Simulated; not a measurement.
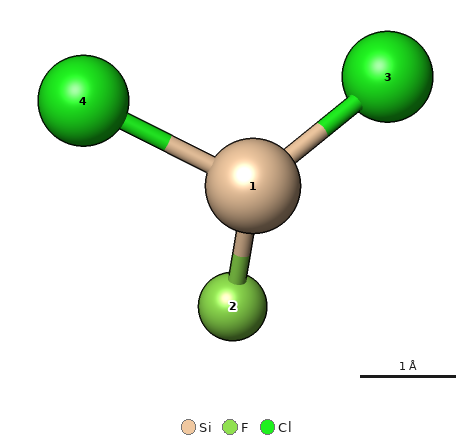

**Figure 1.** The starting structure (ball-and-stick view, seen at a tilt; atoms are numbered from 1 in the order of the input). Bond lengths as drawn: Cl–Si 2.01 Å and F–Si 1.57 Å.

## Geometry relaxation, with input and output: SiCl2F

- system: SiCl2F, multiplicity 2
- method: B3LYP/def2-SVP, UKS

Figures and captions count atoms from 1; the log counts them from 0 in places.

### What the program printed
```
The last accepted step is kept in runs//last_step.txt (removed where the run ends without a failure and the disk answers)
Functional definition: B3LYP
  name "B3LYP"
  parameter a0 = 0.2
  parameter ax = 0.72
  parameter ac = 0.81
  exchange = (1 - a0 - ax)*slater_x + ax*b88_x + a0*exact_x
  correlation = (1 - ac)*vwn_rpa_c + ac*lyp_c
656 factors; integrals over basis functions are off by at most 2.9e-4 eV
mean field evaluation 1: about -35629.3618 eV, gradient 2.3e1 eV
mean field evaluation 2: about -35626.3221 eV, gradient 3.9e1 eV
mean field evaluation 4: about -35631.0961 eV, gradient 9.8e-1 eV
mean field evaluation 8: about -35631.1056 eV, gradient 1.2e-2 eV
mean field -35631.10559585 eV, -1309.4189790167 hartree, gradient 7.4e-5 eV, S^2 0.751334; 0 other end points of the search recorded, 0 dependent functions left out
the calculation of the forces begins
reference -35631.10579123 eV, -1309.4189861968 hartree; 29, 28 occupied and 39, 40 virtual orbitals, 656 factors
relax step   1: F+E_penalty+E_count = -35631.10559585 eV  Δ(F+E_penalty+E_count) = +0.000e0 eV  max|allowed force component| = 1.493e0 eV/Å  Δτ_max = 0.0000 Å  (26 SCF iters, accepted)
these checks for a lower state are left out or cut short: starts, cluster_reference, orbital_swaps, neighbouring_geometries, increment
656 factors; integrals over basis functions are off by at most 3.1e-4 eV
mean field evaluation 16: about -35631.0606 eV, gradient 5.3e0 eV
mean field -35631.21123804 eV, -1309.4228612955 hartree, gradient 1.4e-5 eV, S^2 0.751686; 0 other end points of the search recorded, 0 dependent functions left out
the calculation of the forces begins
reference -35631.21143264 eV, -1309.4228684471 hartree; 29, 28 occupied and 39, 40 virtual orbitals, 656 factors
relax step   2: F+E_penalty+E_count = -35631.21123804 eV  Δ(F+E_penalty+E_count) = -1.056e-1 eV  max|allowed force component| = 8.736e-1 eV/Å  Δτ_max = 0.1018 Å  (30 SCF iters, accepted)
these checks for a lower state are left out or cut short: starts, cluster_reference, orbital_swaps, neighbouring_geometries, increment
656 factors; integrals over basis functions are off by at most 3.2e-4 eV
mean field -35631.23400804 eV, -1309.4236980778 hartree, gradient 1.5e-5 eV, S^2 0.751666; 0 other end points of the search recorded, 0 dependent functions left out
the calculation of the forces begins
reference -35631.23420370 eV, -1309.4237052681 hartree; 29, 28 occupied and 39, 40 virtual orbitals, 656 factors
relax step   3: F+E_penalty+E_count = -35631.23400804 eV  Δ(F+E_penalty+E_count) = -2.277e-2 eV  max|allowed force component| = 2.228e-1 eV/Å  Δτ_max = 0.0495 Å  (29 SCF iters, accepted)
these checks for a lower state are left out or cut short: starts, cluster_reference, orbital_swaps, neighbouring_geometries, increment
656 factors; integrals over basis functions are off by at most 3.2e-4 eV
mean field evaluation 32: about -35631.2356 eV, gradient 3.2e-2 eV
mean field -35631.23556190 eV, -1309.4237551809 hartree, gradient 5.6e-5 eV, S^2 0.751656; 0 other end points of the search recorded, 0 dependent functions left out
the calculation of the forces begins
reference -35631.23575740 eV, -1309.4237623653 hartree; 29, 28 occupied and 39, 40 virtual orbitals, 656 factors
relax step   4: F+E_penalty+E_count = -35631.23556190 eV  Δ(F+E_penalty+E_count) = -1.554e-3 eV  max|allowed force component| = 1.036e-1 eV/Å  Δτ_max = 0.0067 Å  (28 SCF iters, accepted)
these checks for a lower state are left out or cut short: starts, cluster_reference, orbital_swaps, neighbouring_geometries, increment
656 factors; integrals over basis functions are off by at most 3.2e-4 eV
mean field -35631.23576575 eV, -1309.4237626724 hartree, gradient 2.5e-5 eV, S^2 0.751652; 0 other end points of the search recorded, 0 dependent functions left out
the calculation of the forces begins
reference -35631.23596115 eV, -1309.4237698531 hartree; 29, 28 occupied and 39, 40 virtual orbitals, 656 factors
relax step   5: F+E_penalty+E_count = -35631.23576575 eV  Δ(F+E_penalty+E_count) = -2.039e-4 eV  max|allowed force component| = 2.789e-2 eV/Å  Δτ_max = 0.0048 Å  (25 SCF iters, accepted)
these checks for a lower state are left out or cut short: starts, cluster_reference, orbital_swaps, neighbouring_geometries, increment
656 factors; integrals over basis functions are off by at most 3.2e-4 eV
mean field -35631.23578196 eV, -1309.4237632680 hartree, gradient 2.0e-5 eV, S^2 0.751647; 0 other end points of the search recorded, 0 dependent functions left out
the calculation of the forces begins
reference -35631.23597742 eV, -1309.4237704511 hartree; 29, 28 occupied and 39, 40 virtual orbitals, 656 factors
relax step   6: F+E_penalty+E_count = -35631.23578196 eV  Δ(F+E_penalty+E_count) = -1.621e-5 eV  max|allowed force component| = 1.669e-2 eV/Å  Δτ_max = 0.0044 Å  (25 SCF iters, accepted)
these checks for a lower state are left out or cut short: starts, cluster_reference, orbital_swaps, neighbouring_geometries, increment
656 factors; integrals over basis functions are off by at most 3.2e-4 eV
mean field -35631.23581383 eV, -1309.4237644392 hartree, gradient 8.4e-5 eV, S^2 0.751649; 0 other end points of the search recorded, 0 dependent functions left out
the calculation of the forces begins
reference -35631.23600927 eV, -1309.4237716213 hartree; 29, 28 occupied and 39, 40 virtual orbitals, 656 factors
relax step   7: F+E_penalty+E_count = -35631.23581383 eV  Δ(F+E_penalty+E_count) = -3.187e-5 eV  max|allowed force component| = 4.685e-4 eV/Å  Δτ_max = 0.0020 Å  (21 SCF iters, accepted)
656 factors; integrals over basis functions are off by at most 3.2e-4 eV
mean field evaluation 64: about -35631.2358 eV, gradient 2.9e-4 eV
```

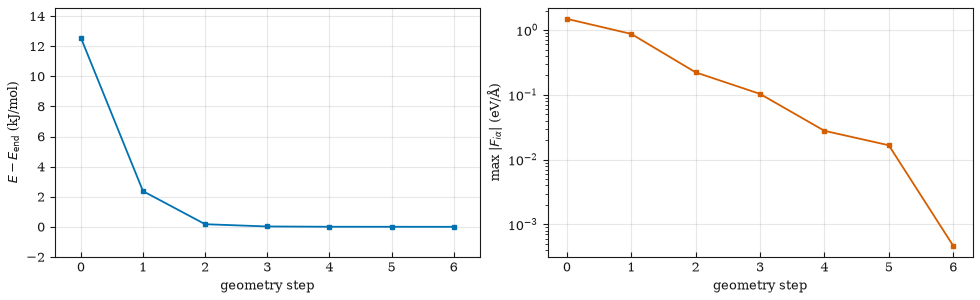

**Figure 2.** Progress of the relaxation, step by step (the first geometry is step 0 here and step 1 in the log).

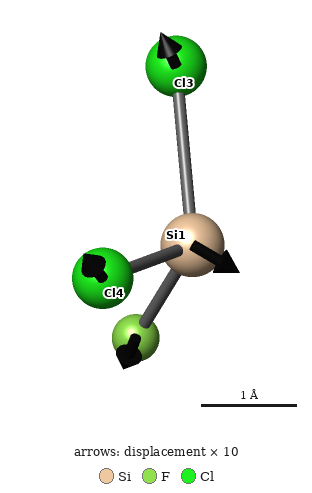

**Figure 3.** The starting structure with the displacements as black arrows, magnified 10 times (ball-and-stick view, seen at an oblique angle). The two geometries are laid on each other by the best rigid fit. After 6 geometry steps the energy has fallen by 12.6 kJ/mol. The largest force component goes from 1.5 to 0.00047 eV/Å. The largest move after the best rigid fit is that of Si1, 0.059 Å. By element the largest moves are Si 0.059 Å, F 0.053 Å, Cl 0.046 Å. Among the contacts that change: Si1–Cl3 2.012 → 2.072 Å, Si1–F2 1.574 → 1.622 Å. Among the angles that change: Cl3–Si1–Cl4 114.8° → 110.7°. (Atoms are counted from 1 in the order of the input.)

```
mean field -35631.23581383 eV, -1309.4237644392 hartree, gradient 8.4e-5 eV, S^2 0.751649; 1 other end points of the search recorded, 0 dependent functions left out
the calculation of the forces begins
reference -35631.23600927 eV, -1309.4237716213 hartree; 29, 28 occupied and 39, 40 virtual orbitals, 656 factors
Total energy: -35631.23600927 eV, -1309.4237716213 hartree
Atom 0 at     0.031626    -0.073312     0.107335 Å, force    -0.000384     0.000261     0.000055 eV/Å
Atom 1 at    -0.974135     0.175546     1.354901 Å, force     0.000136    -0.000155     0.000116 eV/Å
Atom 2 at    -1.095049    -0.805042    -1.469505 Å, force     0.000447     0.000363     0.000095 eV/Å
Atom 3 at     0.882157     1.750207    -0.385231 Å, force    -0.000199    -0.000469    -0.000266 eV/Å
Dipole moment:     0.172278    -0.125008    -0.019553 e Å
```

### Trajectory as extended XYZ (Å, eV, eV/Å), 7 frames, from step=1 to step=7
```
4
Properties=species:S:1:pos:R:3:forces:R:3 step=1 energy=-35631.10560
Si    0.0020   -0.0373    0.0719    1.4927  -1.1152  -0.0931
F    -0.9445    0.1755    1.3111   -1.2204   0.3120   1.4523
Cl   -1.0886   -0.8158   -1.4285   -0.6919  -0.3116  -0.9735
Cl    0.8757    1.7250   -0.3470    0.4196   1.1148  -0.3857
4
Properties=species:S:1:pos:R:3:forces:R:3 step=2 energy=-35631.21124
Si    0.0507   -0.1003    0.1355    0.2425   0.1885  -0.8736
F    -0.9721    0.1850    1.3296   -0.4561   0.0409   0.7318
Cl   -1.0917   -0.7784   -1.4634    0.1001  -0.1221   0.0671
Cl    0.8577    1.7410   -0.3942    0.1135  -0.1073   0.0747
4
Properties=species:S:1:pos:R:3:forces:R:3 step=3 energy=-35631.23401
Si    0.0241   -0.0681    0.1088    0.1798  -0.0425  -0.2228
F    -0.9715    0.1720    1.3583   -0.1407   0.0563   0.1238
Cl   -1.0967   -0.8112   -1.4742    0.0305   0.0582   0.0766
Cl    0.8887    1.7547   -0.3855   -0.0697  -0.0719   0.0225
4
Properties=species:S:1:pos:R:3:forces:R:3 step=4 energy=-35631.23556
Si    0.0293   -0.0723    0.1091    0.0679  -0.0075  -0.1036
F    -0.9733    0.1744    1.3560   -0.0593   0.0207   0.0594
Cl   -1.0951   -0.8060   -1.4714    0.0138   0.0170   0.0319
Cl    0.8837    1.7513   -0.3862   -0.0224  -0.0301   0.0124
4
Properties=species:S:1:pos:R:3:forces:R:3 step=5 energy=-35631.23577
Si    0.0333   -0.0749    0.1080   -0.0279   0.0201   0.0029
F    -0.9746    0.1762    1.3541    0.0151  -0.0091  -0.0062
Cl   -1.0951   -0.8039   -1.4691    0.0062  -0.0057   0.0016
Cl    0.8810    1.7499   -0.3855    0.0065  -0.0053   0.0017
4
Properties=species:S:1:pos:R:3:forces:R:3 step=6 energy=-35631.23578
Si    0.0304   -0.0720    0.1065    0.0167  -0.0159   0.0072
F    -0.9738    0.1750    1.3555   -0.0067   0.0057  -0.0012
Cl   -1.0951   -0.8062   -1.4697   -0.0048   0.0053  -0.0029
Cl    0.8832    1.7505   -0.3848   -0.0052   0.0049  -0.0031
4
Properties=species:S:1:pos:R:3:forces:R:3 step=7 energy=-35631.23581
Si    0.0316   -0.0733    0.1073   -0.0004   0.0003   0.0001
F    -0.9741    0.1755    1.3549    0.0001  -0.0002   0.0001
Cl   -1.0950   -0.8050   -1.4695    0.0004   0.0004   0.0001
Cl    0.8822    1.7502   -0.3852   -0.0002  -0.0005  -0.0003
```

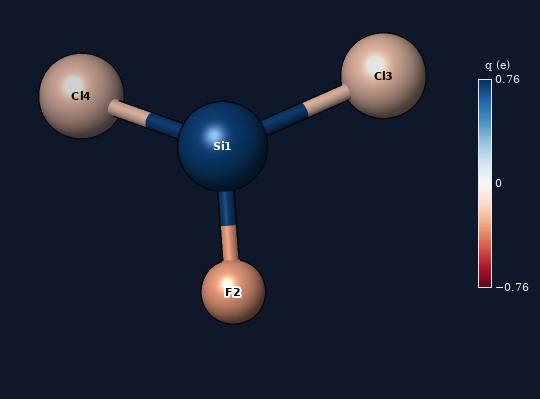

**Figure 4.** Mulliken charges, as the colour of each atom (ball-and-stick view, seen at a tilt; atoms are numbered from 1 in the order of the input). By element: Si +0.72, F −0.31 and Cl −0.21 e.

This output came from the following input.

### Input
```yaml
crystal:
  periodic: [false, false, false]
  atoms:
    - {symbol: Si, position_ang: [0.002000, -0.037300, 0.071900]}
    - {symbol: F, position_ang: [-0.944500, 0.175500, 1.311100]}
    - {symbol: Cl, position_ang: [-1.088600, -0.815800, -1.428500]}
    - {symbol: Cl, position_ang: [0.875700, 1.725000, -0.347000]}
basis:
  gaussian: {orbitals: def2-SVP}
magnetization: {spin_polarized: true, initial_magnetization: 1}
hamiltonian: {xc: {name: B3LYP}}
relax: {}
```

Command:
```bash
dft run run.yaml --threads 1 --pin off --max-ram 3480MiB --events-out events.jsonl --progress --plain --runs-dir runs
```

### Summary

| quantity | value |
| --- | --- |
| outcome | converged |
| total energy | −1309.423772 hartree |
| basis functions | 68 |
| largest force | 0.001 eV/Å |
| ⟨S²⟩ | 0.752 |
| SCF solution under orbital rotations | stable |
| dipole moment | 1.03 D |
| hardware | 1 thread of Arm Neoverse V2, 24 GiB of memory available, shared host |
| wall time | 22 s |
| peak memory | 0.17 GiB |
